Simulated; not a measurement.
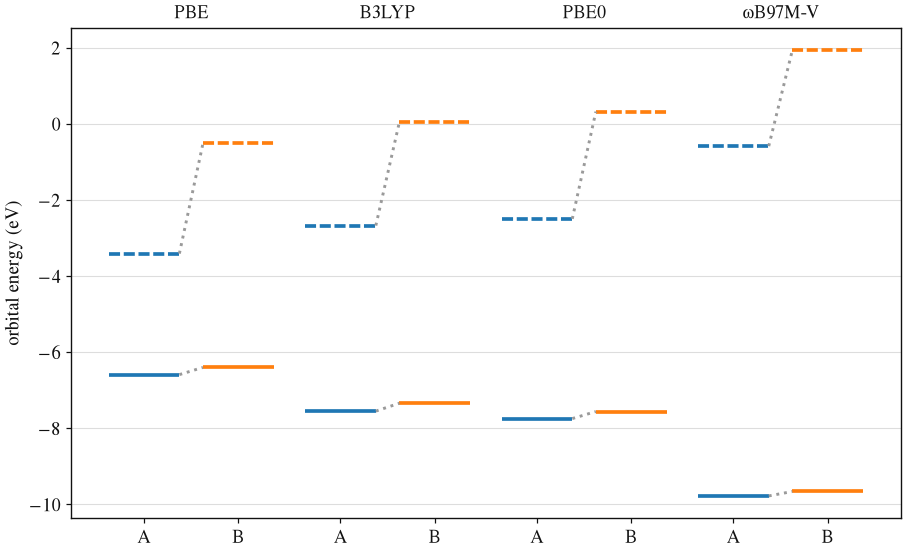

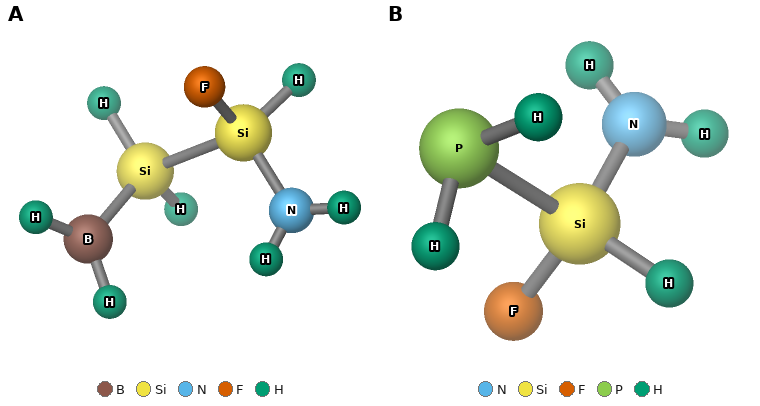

One change: A, BSi₂NH₇F (SMILES B[SiH2][Si@H](N)F), becomes B, SiPNH₅F (SMILES N[Si@H](F)P). BSiH₄ (bound through Si) on Si is replaced by PH₂. HOMO (solid) and LUMO (dashed) computed in def2-TZVPP at PBE0-D4/def2-TZVP geometries, both minima by their frequencies, gas phase. Empty levels above zero depend strongly on the basis.

**What does the change do to HOMO and LUMO?**

PBE: the HOMO rises by 0.19 eV, the LUMO rises by 2.89 eV, and the separation goes from 3.18 to 5.88 eV. B3LYP: the HOMO rises by 0.21 eV, the LUMO rises by 2.72 eV, and the separation goes from 4.87 to 7.39 eV. PBE0: the HOMO rises by 0.19 eV, the LUMO rises by 2.82 eV, and the separation goes from 5.25 to 7.88 eV. ωB97M-V: the HOMO rises by 0.12 eV, the LUMO rises by 2.52 eV, and the separation goes from 9.19 to 11.59 eV.

**Do the functionals agree on the effect?**

They agree on the direction for both levels; the HOMO shift lies between 0.12 and 0.21 eV and the LUMO shift between 2.52 and 2.89 eV, while the separations themselves differ by up to 6.0 eV between functionals.

Known limits of this run: one conformer of each flexible molecule.
